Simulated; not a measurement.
# C3H3N (Z-propargylimine): PBE-QIDH/def2-SVPD

What is the electronic atomisation energy of C3H3N (Z-propargylimine) at PBE-QIDH/def2-SVPD? 

Program for the calculation: unnamed code.

51 further runs of the same task are left out: 51 set aside as unsound or not needed.

### Step 1. The molecule

The species is C3H3N (7 atoms), meant as a singlet with charge 0. As SMILES, `[H]/N=C\C#C`. The shape is that of a PBE0-D4/def2-TZVP optimisation.

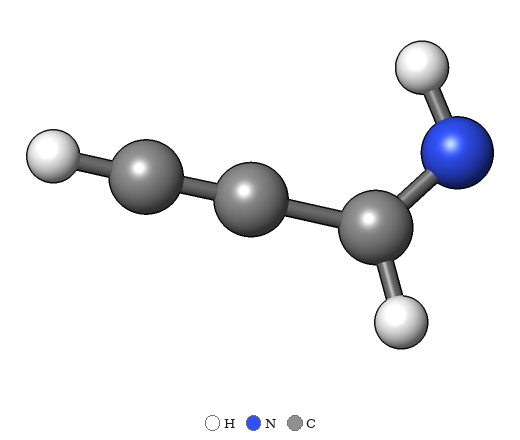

Viewed from a chosen angle; hydrogen white, nitrogen blue, carbon grey.

### Step 2. A single-point energy at PBE-QIDH/def2-SVPD

in.yaml reads:

```yaml
crystal:
  periodic: [false, false, false]
  atoms:
    - symbol: H
      position_ang: [0.042980, -1.921630, 0.276790]
    - symbol: N
      position_ang: [0.571870, -1.414880, 0.988450]
    - symbol: C
      position_ang: [0.520410, -0.165300, 0.774280]
    - symbol: C
      position_ang: [-0.170650, 0.476280, -0.301020]
    - symbol: C
      position_ang: [-0.748370, 1.024920, -1.201350]
    - symbol: H
      position_ang: [1.046470, 0.497080, 1.464630]
    - symbol: H
      position_ang: [-1.262700, 1.503530, -2.001770]
basis:
  gaussian: {orbitals: def2-SVPD}
hamiltonian: {xc: {name: PBE-QIDH}}
correlation: {frozen_orbitals: {C: 1, H: 0, "N": 1}}
accuracy: high
output: {orbitals: {seedname: orbitals}}
```

Started as:

```console
dft run in.yaml --threads 1 --pin off --max-ram 3480MiB --events-out events.jsonl --progress --plain --runs-dir runs
```

Log:

```text
Warning: RAYON_NUM_THREADS=1 ignored (pool sized by the plan → 1); use --threads N
Functional definition: PBE-QIDH
  name "PBE-QIDH"
  parameter a = 3^(-1/3)
  parameter c = 1/3
  exchange = (1 - a)*pbe_x + a*exact_x
  correlation = (1 - c)*pbe_c + c*(mp2_os + mp2_ss)
2076 factors; integrals over basis functions are off by at most 2.9e-9 eV
mean field evaluation 1: about -4628.0067 eV, gradient 3.2e1 eV
mean field evaluation 2: about -4628.0071 eV, gradient 3.2e1 eV
mean field evaluation 4: about -4630.4053 eV, gradient 4.9e0 eV
mean field evaluation 8: about -4630.4693 eV, gradient 1.9e-1 eV
mean field evaluation 16: about -4630.4695 eV, gradient 2.1e-5 eV
mean field -4630.46946496 eV, -170.1666141923 hartree, gradient 4.2e-8 eV, S^2 0.000000; 0 other end points of the search recorded, 0 dependent functions left out
4 core orbitals not correlated: weight in the atoms' cores, before any rotation towards them, 1.000 or more for the frozen orbitals, at most 0.000 for the correlated occupied ones
reference -4630.46946614 eV, -170.1666142356 hartree; 10, 10 occupied and 90, 90 virtual orbitals, 2076 factors
second order -17.61585984 eV of doubles, -0.00000000 eV of singles
Total energy: -4636.34141942 eV, -170.3824045385 hartree
```

It took 9 s on 1 thread of Arm Neoverse V2, shared host; peak memory 0.3 GiB.

### Step 3. The C atom at the same level

input.yaml reads:

```yaml
crystal:
  periodic: [false, false, false]
  atoms:
    - {symbol: C, position_ang: [0.000000, 0.000000, 0.000000]}
basis:
  gaussian:
    orbitals: def2-SVPD
magnetization:
  spin_polarized: true
  initial_magnetization: 2
hamiltonian:
  xc: {name: PBE-QIDH}
correlation:
  frozen_orbitals: {C: 1}
accuracy: high
```

Run the same way, it converges to -37.75078 Eh (log not shown).

### Step 4. The H atom

job.yaml reads:

```yaml
crystal:
  periodic: [false, false, false]
  atoms:
    - symbol: H
      position_ang: [0.000000, 0.000000, 0.000000]
basis:
  gaussian: {orbitals: def2-SVPD}
magnetization: {spin_polarized: true, initial_magnetization: 1}
hamiltonian: {xc: {name: PBE-QIDH}}
correlation: {frozen_orbitals: {H: 0}}
accuracy: high
```

Started as:

```console
dft run job.yaml --threads 1 --pin off --max-ram 3480MiB --events-out events.jsonl --progress --plain --runs-dir runs
```

Log:

```text
Warning: RAYON_NUM_THREADS=1 ignored (pool sized by the plan → 1); use --threads N
Functional definition: PBE-QIDH
  name "PBE-QIDH"
  parameter a = 3^(-1/3)
  parameter c = 1/3
  exchange = (1 - a)*pbe_x + a*exact_x
  correlation = (1 - c)*pbe_c + c*(mp2_os + mp2_ss)
33 factors; integrals over basis functions are off by at most 2.1e-9 eV
mean field evaluation 1: about -13.6204 eV, gradient 1.2e0 eV
mean field evaluation 2: about -13.6204 eV, gradient 1.2e0 eV
mean field evaluation 4: about -13.6394 eV, gradient 2.8e-4 eV
mean field evaluation 8: about -13.6394 eV, gradient 5.4e-8 eV
mean field -13.63944455 eV, -0.5012403420 hartree, gradient 5.4e-8 eV, S^2 0.750000; 0 other end points of the search recorded, 0 dependent functions left out
reference -13.63944510 eV, -0.5012403623 hartree; 1, 0 occupied and 7, 8 virtual orbitals, 33 factors
second order 0.00000000 eV of doubles, -0.00000000 eV of singles
Total energy: -13.63944510 eV, -0.5012403623 hartree
```

It took 0.1 s on 1 thread of Arm Neoverse V2, shared host.

### Step 5. The N atom at the same level

molecule.yaml reads:

```yaml
crystal:
  periodic: [false, false, false]
  atoms:
    - {symbol: "N", position_ang: [0.000000, 0.000000, 0.000000]}
basis:
  gaussian: {orbitals: def2-SVPD}
magnetization: {spin_polarized: true, initial_magnetization: 3}
hamiltonian: {xc: {name: PBE-QIDH}}
correlation: {frozen_orbitals: {"N": 1}}
accuracy: high
```

Started as:

```console
dft run molecule.yaml --threads 1 --pin off --max-ram 3480MiB --events-out events.jsonl --progress --plain --runs-dir runs
```

Log:

```text
Warning: RAYON_NUM_THREADS=1 ignored (pool sized by the plan → 1); use --threads N
Functional definition: PBE-QIDH
  name "PBE-QIDH"
  parameter a = 3^(-1/3)
  parameter c = 1/3
  exchange = (1 - a)*pbe_x + a*exact_x
  correlation = (1 - c)*pbe_c + c*(mp2_os + mp2_ss)
163 factors; integrals over basis functions are off by at most 3.0e-9 eV
mean field evaluation 1: about -1481.3803 eV, gradient 2.9e0 eV
mean field evaluation 2: about -1481.3920 eV, gradient 2.9e0 eV
mean field evaluation 4: about -1481.4354 eV, gradient 4.9e-2 eV
mean field evaluation 8: about -1481.4353 eV, gradient 1.1e-4 eV
mean field -1481.43529506 eV, -54.4417429407 hartree, gradient 5.2e-8 eV, S^2 3.755567; 0 other end points of the search recorded, 0 dependent functions left out
1 core orbitals not correlated: weight in the atoms' cores, before any rotation towards them, 1.000 or more for the frozen orbitals, at most 0.000 for the correlated occupied ones
reference -1481.43529554 eV, -54.4417429581 hartree; 4, 1 occupied and 15, 18 virtual orbitals, 163 factors
second order -2.25720858 eV of doubles, -0.00000000 eV of singles
Total energy: -1482.18769840 eV, -54.4693932532 hartree
```

It took 0.32 s on 1 thread of Arm Neoverse V2, shared host.

### Step 6. Outcome

Level: PBE-QIDH/def2-SVPD, 4 core orbitals frozen.

```
                                     quantity          value
                       molecule: total energy  -170.38240 Eh
  molecule: HOMO energy (SCF part's orbitals)      -10.06 eV
  molecule: LUMO energy (SCF part's orbitals)        0.46 eV
molecule: HOMO–LUMO gap (SCF part's orbitals)       10.52 eV
                         C atom: total energy   -37.75078 Eh
                                 C atom: ⟨S²⟩          2.006
                         H atom: total energy    -0.50124 Eh
                                 H atom: ⟨S²⟩          0.750
                         N atom: total energy   -54.46939 Eh
                                 N atom: ⟨S²⟩          3.756
                electronic atomisation energy      31.482 eV
```

In words: Taking the molecule apart into free atoms costs 31.48 eV (726 kcal/mol), before zero-point energy and without spin-orbit coupling.
